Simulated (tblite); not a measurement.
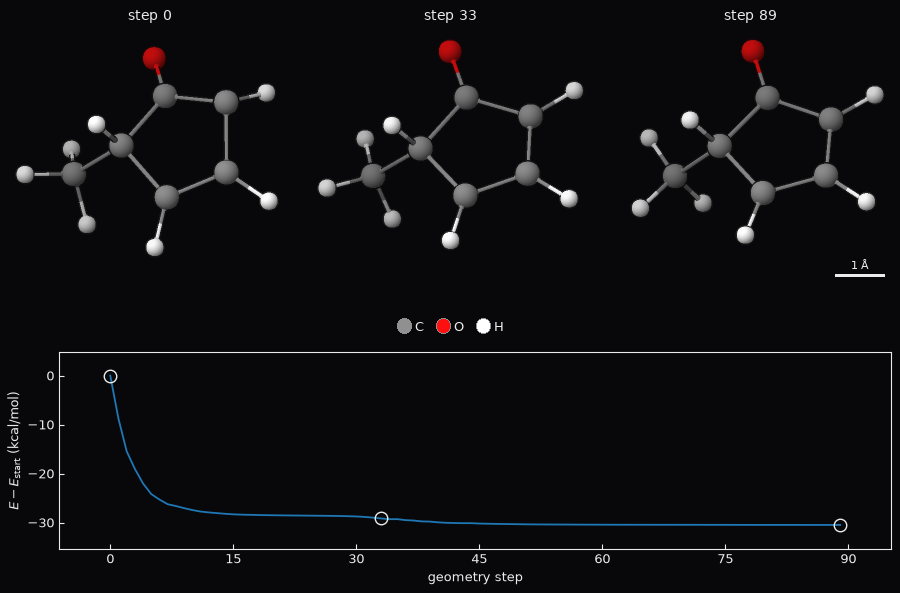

Frames of a relaxation of C6H7O (multiplicity 2), marked on the history of the run. The picture is a ball-and-stick view, seen at a tilt.

These are results of GFN2-xTB geometry optimisation, gas phase (tblite 0.8.0), not measurements. 

Q: Describe the path.

A: The largest move after the best rigid fit is that of an H atom, 0.82 Å. Largest moves by element: H 0.82 Å, C 0.58 Å, O 0.25 Å. Some distances before and after: C–C 1.500 → 1.394 Å, C–C 1.502 → 1.443 Å, C–C 1.490 → 1.538 Å, C–H 1.106 → 1.077 Å. Among the angles between lasting bonds that change: C–C–H 108.9° → 126.4°, C–C–H 107.1° → 124.0°, C–C–C 102.5° → 109.6°. Among other motions, torsion angles change about C–C by about 50°. After 89 geometry steps the energy has fallen by 30.5 kcal/mol. The run took 0.34 s on 1 thread of Arm Neoverse V2, on a shared host. From step 0 to 33: a C atom moves most (0.51 Å), energy −29.2 kcal/mol. From step 33 to 89: an H atom moves most (0.49 Å), energy −1.33 kcal/mol.

```
step  E − E(0), kcal/mol
   0                0.00
   1               -8.79
   2              -15.44
   3              -19.04
   4              -22.02
   5              -24.19
   6              -25.30
   7              -26.25
   8              -26.62
   9              -27.05
  10              -27.44
  14              -28.21
  18              -28.46
  22              -28.55
  27              -28.63
  31              -28.84
  35              -29.30
  39              -29.80
  43              -30.12
  47              -30.27
  52              -30.38
  56              -30.41
  60              -30.43
  64              -30.45
  68              -30.45
  72              -30.46
  77              -30.47
  81              -30.48
  85              -30.48
  89              -30.48
```
